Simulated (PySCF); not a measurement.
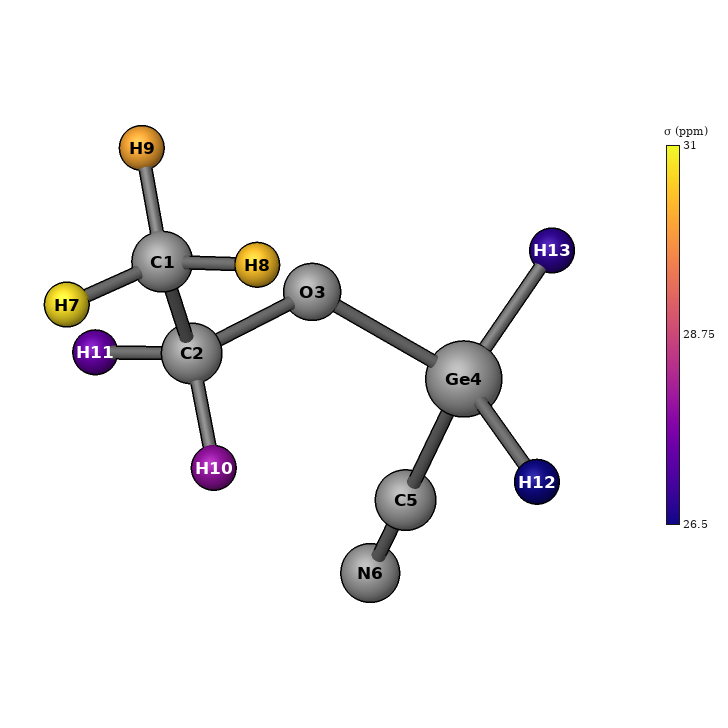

Atoms are coloured by their isotropic NMR shieldings (H only, the others grey). The geometry was computed by an optimisation with GFN2-xTB. No frequency run is at hand to confirm it as a minimum. Method: GIAO PBE0/pcSseg-1 NMR shielding, non-relativistic, gas phase (PySCF 2.14.0).

Give the isotropic NMR shieldings of the H atoms atom by atom.

```json
{"atom": "H7", "σ (ppm)": "30.72"}
{"atom": "H8", "σ (ppm)": "30.41"}
{"atom": "H9", "σ (ppm)": "30.13"}
{"atom": "H10", "σ (ppm)": "27.92"}
{"atom": "H11", "σ (ppm)": "27.37"}
{"atom": "H12", "σ (ppm)": "26.50"}
{"atom": "H13", "σ (ppm)": "26.77"}
```

The geometry is semi-empirical. Around Ge such bond lengths and angles can be off by a tenth of an ångström or more and by several degrees, and values that hang on the shape move with them.

Cost: the PBE0/pcSseg-1 NMR shielding run behind this (13 atoms in its input) took 22 s on one thread (processor not recorded).
